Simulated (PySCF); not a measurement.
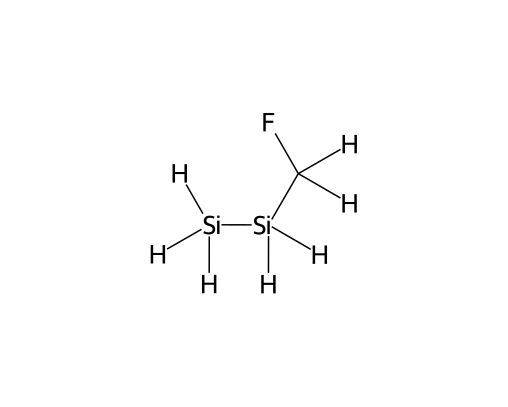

Simulated data, not a measurement (program: PySCF).

### Give its SMILES.

FC[SiH2][SiH3]

### Give the formula, hydrogens included.

CH7FSi2.

### An optimisation with PBE0-D3(BJ)/def2-SVP gave a structure of which point group?

C1. Other conformers may differ.

Cost: the PBE0-D3(BJ)/def2-SVP geometry optimisation behind this (11 atoms in its input) took 28 s of wall time on one thread of Arm Neoverse V2, with a peak memory of 0.41 GiB. The host was shared with other jobs.
